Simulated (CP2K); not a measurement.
# PM6 run of CH3NSe2 (SMILES NC1[Se][Se]1)

Aim: the vertical singlet–triplet gap of CH3NSe2 at PM6, from 2 runs. Input form: an ASE script.

The calculation is run with CP2K 2026.2.

2 further runs of the same task are left out: 2 set aside as unsound or not needed.

## (1) Starting point

CH3NSe2 has 7 atoms, charge 0, and is taken as a singlet. As SMILES, `NC1[Se][Se]1`. The shape comes from GFN2-xTB, which is rough for such elements, and wasn't checked as a minimum. This is one conformer, not always the lowest.

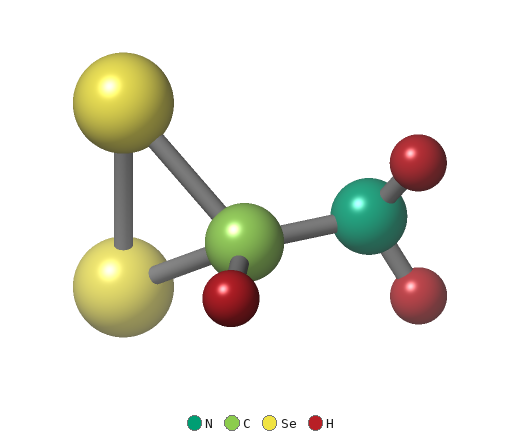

Viewed from a chosen angle; nitrogen teal, carbon green, selenium yellow, hydrogen red.

## (2) Energy and forces at PM6

File run.py:

```python
import numpy as np
from ase import Atoms
from ase.calculators.cp2k import CP2K

atoms = Atoms(['N', 'C', 'Se', 'Se', 'H', 'H', 'H'],
              positions=[(-0.639840, 0.788780, -0.016380),
                         (0.363870, -0.192390, 0.045210),
                         (0.302280, -1.559290, -1.347170),
                         (-0.146250, -1.878290, 0.885950),
                         (-0.468790, 1.481590, -0.735630),
                         (-0.798240, 1.245860, 0.873920),
                         (1.386970, 0.113740, 0.294090)])
atoms.set_cell([14.2, 15.4, 14.2])
atoms.center()
inp = """
&FORCE_EVAL
  METHOD Quickstep
  &DFT
    &QS
      METHOD PM6
      EPS_DEFAULT 1.0E-10
      &SE
        &COULOMB
          CUTOFF [angstrom] 50
          RC_RANGE [angstrom] 0
        &END COULOMB
        &EXCHANGE
          CUTOFF [angstrom] 50
          RC_RANGE [angstrom] 0
        &END EXCHANGE
      &END SE
    &END QS
    &POISSON
      PERIODIC NONE
      POISSON_SOLVER ANALYTIC
    &END POISSON
    &SCF
      SCF_GUESS ATOMIC
      EPS_SCF 1.0E-06
      MAX_SCF 150
      ADDED_MOS 2
      &DIAGONALIZATION
        ALGORITHM STANDARD
      &END DIAGONALIZATION
      &MIXING
        METHOD DIRECT_P_MIXING
        ALPHA 0.4
      &END MIXING
    &END SCF
    &PRINT
      &MOMENTS
        PERIODIC F
        REFERENCE COM
        MAX_MOMENT 1
      &END MOMENTS
      &MO ON
        ENERGIES T
        OCCUPATION_NUMBERS T
        NDIGITS 6
        &EACH
          QS_SCF 0
        &END EACH
        ADD_LAST NUMERIC
      &END MO
      &HIRSHFELD OFF
      &END HIRSHFELD
    &END PRINT
  &END DFT
  &SUBSYS
  &END SUBSYS
&END FORCE_EVAL
"""
calc = CP2K(command="cp2k.psmp -s", label="job", inp=inp, basis_set=None, basis_set_file=None, potential_file=None, pseudo_potential=None, xc=None, cutoff=None, max_scf=None, charge=None, uks=False,
            force_eval_method=None, print_level="LOW", poisson_solver=None, stress_tensor=False)
atoms.calc = calc
print("E / eV:", round(atoms.get_potential_energy(), 6))
forces = atoms.get_forces()
print(np.array2string(forces, precision=5, suppress_small=True))
print("largest force / (eV/A): %.4f" % np.linalg.norm(forces, axis=1).max())
```

The run is started by

```
$ OMP_NUM_THREADS=1 python run.py
```

What it wrote:

```text
E / eV: -624.085732
[[-1.39612  1.77695 -0.02683]
 [ 1.16789 -1.06234  0.08362]
 [ 0.4356  -0.41849 -2.31268]
 [-0.45042 -1.0511   2.1004 ]
 [-0.06832  0.23138 -0.05767]
 [-0.09878  0.20969  0.0868 ]
 [ 0.41015  0.31391  0.12636]]
largest force / (eV/A): 2.3915
```

job.out, cut to the lines that bear on the results:

```text
CP2K| version string:                                       CP2K version 2026.2
[...]
 GLOBAL| Method name                                                        CP2K
[...]
 GLOBAL| Run type                                                   ENERGY_FORCE
[...]
 *** WARNING in qs_kind_types.F:2264 :: Information provided in the input ***
 *** file regarding BASIS for KIND <N> will be ignored!                   ***
 *** WARNING in qs_kind_types.F:2264 :: Information provided in the input ***
 *** file regarding BASIS for KIND <C> will be ignored!                   ***
 *** WARNING in qs_kind_types.F:2264 :: Information provided in the input ***
 *** file regarding BASIS for KIND <Se> will be ignored!                  ***
 *** WARNING in qs_kind_types.F:2264 :: Information provided in the input ***
 *** file regarding BASIS for KIND <H> will be ignored!                   ***
[...]
                             - Atoms:                                          7
[...]
                             - Spherical basis functions:                     19
[...]
 Number of electrons:                                                         24
[...]
     1 P_Mix/Diag. 0.40E+00    0.0     0.80582983       -18.1866257573 -1.82E+01
[...]
    17 DIIS/Diag.  0.15E-06    0.0     0.00000063       -22.9347296532 -2.61E-12
  *** SCF run converged in    17 steps ***
  Core-core repulsion energy [eV]:                           1232.13075602637855
  Core Hamiltonian energy [eV]:                              -957.33202154306719
  Two-electron integral energy [eV]:                        -1797.76893344327164
  Electronic energy [eV]:                                   -1856.21648826470323
  Total energy [eV]:                                         -624.08573223832457
  Atomic reference energy [eV]:                               626.24067656464774
  Heat of formation [kcal/mol]:                                49.69420064951701
[...]
 SE_DIPOLE| Moment [Debye]         -1.51350927      -2.02389327      -0.60366691
 SE_DIPOLE| Derivative [a.u.]       0.00000000       0.00000000       0.00000000
 ENERGY| Total FORCE_EVAL ( QS ) energy [hartree]            -22.934729653154655
[...]
```

It took 0.82 s on 1 thread of Arm Neoverse V1, shared host.

## (3) The triplet

File job.py:

```python
import numpy as np
from ase import Atoms
from ase.calculators.cp2k import CP2K

atoms = Atoms(['N', 'C', 'Se', 'Se', 'H', 'H', 'H'],
              positions=[(-0.639840, 0.788780, -0.016380),
                         (0.363870, -0.192390, 0.045210),
                         (0.302280, -1.559290, -1.347170),
                         (-0.146250, -1.878290, 0.885950),
                         (-0.468790, 1.481590, -0.735630),
                         (-0.798240, 1.245860, 0.873920),
                         (1.386970, 0.113740, 0.294090)])
atoms.set_cell([14.2, 15.4, 14.2])
atoms.center()
inp = """
&FORCE_EVAL
    METHOD QUICKSTEP
    &DFT
        MULTIPLICITY 3
        UKS T
        ! Quickstep
        &QS
            METHOD PM6
            EPS_DEFAULT 1.0E-10
            &SE
                &COULOMB
                    CUTOFF [angstrom] 50
                    RC_RANGE [angstrom] 0
                &END COULOMB
                &EXCHANGE
                    CUTOFF [angstrom] 50
                    RC_RANGE [angstrom] 0
                &END EXCHANGE
            &END SE
        &END QS
        ! no periodic images
        &POISSON
            PERIODIC NONE
            POISSON_SOLVER ANALYTIC
        &END POISSON
        ! SCF settings
        &SCF
            SCF_GUESS ATOMIC
            EPS_SCF 1.0E-06
            MAX_SCF 30
            &OT
                MINIMIZER DIIS
                PRECONDITIONER FULL_ALL
            &END OT
            &OUTER_SCF
                EPS_SCF 1.0E-06
                MAX_SCF 8
            &END OUTER_SCF
        &END SCF
        ! extra output
        &PRINT
            &MOMENTS
                PERIODIC F
                REFERENCE COM
                MAX_MOMENT 1
            &END MOMENTS
            &MO_CUBES
                NLUMO 1
                NHOMO -1
                WRITE_CUBE F
            &END MO_CUBES
            &HIRSHFELD OFF
            &END HIRSHFELD
        &END PRINT
    &END DFT
    ! atoms, cell and kinds
    &SUBSYS
    &END SUBSYS
&END FORCE_EVAL
"""
cp2k = CP2K(command="cp2k.psmp -s", label="run", inp=inp, basis_set=None, basis_set_file=None, potential_file=None, pseudo_potential=None, xc=None, cutoff=None, max_scf=None, charge=None, uks=False,
            force_eval_method=None, print_level="LOW", poisson_solver=None, stress_tensor=False)
atoms.calc = cp2k
e = atoms.get_potential_energy()
f = atoms.get_forces()
print(f"energy = {e:.6f} eV")
print("forces (eV/angstrom):")
for s, v in zip(atoms.get_chemical_symbols(), f):
    print(f"{s:2s} {v[0]:10.5f} {v[1]:10.5f} {v[2]:10.5f}")
```

The run is started by

```
$ OMP_NUM_THREADS=1 python job.py
```

What it wrote:

```text
energy = -623.394140 eV
forces (eV/angstrom):
N    -1.42837    1.67949   -0.04862
C     1.27152   -1.28272    0.07500
Se    0.26702   -0.39377   -1.53011
Se   -0.31026   -0.80633    1.34976
H    -0.06660    0.25224   -0.06926
H    -0.10314    0.22593    0.10373
H     0.36982    0.32517    0.11950
```

run.out, cut to the lines that bear on the results:

```text
CP2K| version string:                                       CP2K version 2026.2
[...]
 GLOBAL| Method name                                                        CP2K
[...]
 GLOBAL| Run type                                                   ENERGY_FORCE
[...]
 *** WARNING in qs_kind_types.F:2264 :: Information provided in the input ***
 *** file regarding BASIS for KIND <N> will be ignored!                   ***
 *** WARNING in qs_kind_types.F:2264 :: Information provided in the input ***
 *** file regarding BASIS for KIND <C> will be ignored!                   ***
 *** WARNING in qs_kind_types.F:2264 :: Information provided in the input ***
 *** file regarding BASIS for KIND <Se> will be ignored!                  ***
 *** WARNING in qs_kind_types.F:2264 :: Information provided in the input ***
 *** file regarding BASIS for KIND <H> will be ignored!                   ***
[...]
                             - Atoms:                                          7
[...]
                             - Spherical basis functions:                     19
[...]
 Number of electrons:                                                         13
[...]
     1 OT DIIS     0.15E+00    0.0     0.18773240       -19.0612600603 -1.91E+01
[...]
    25 OT DIIS     0.15E+00    0.0     0.00000089       -22.9093141123 -4.15E-10
  *** SCF run converged in    25 steps ***
  Core-core repulsion energy [eV]:                           1232.13075602637855
  Core Hamiltonian energy [eV]:                              -954.88604992887804
  Two-electron integral energy [eV]:                        -1801.27769259546039
  Electronic energy [eV]:                                   -1855.52489622660823
  Total energy [eV]:                                         -623.39414020022957
  Atomic reference energy [eV]:                               626.24067656464774
  Heat of formation [kcal/mol]:                                65.64269318776165
[...]
 SE_DIPOLE| Moment [Debye]         -1.50542000      -2.07505853      -0.60287164
 SE_DIPOLE| Derivative [a.u.]       0.00000000       0.00000000       0.00000000
 *** WARNING in qs_scf_post_se.F:140 :: Printing of MO cube files not ***
 *** implemented for Semi-Empirical method.                           ***
 ENERGY| Total FORCE_EVAL ( QS ) energy [hartree]            -22.909314112367497
[...]
```

It took 1.6 s on 1 thread of Arm Neoverse V1, shared host.

## (4) Outcome

At PM6:

```
                                        quantity          value
                           singlet: total energy   -22.93473 Eh
                          singlet: dipole moment         2.60 D
                            singlet: HOMO energy       -7.87 eV
                            singlet: LUMO energy       -1.74 eV
                          singlet: HOMO–LUMO gap        6.13 eV
                      singlet: heat of formation  49.7 kcal/mol
                           triplet: total energy   -22.90931 Eh
                          triplet: dipole moment         2.63 D
                      triplet: heat of formation  65.6 kcal/mol
vertical energy of the triplet above the singlet       0.692 eV
```

At this shape the triplet lies 0.69 eV (66.7 kJ/mol) above the singlet.
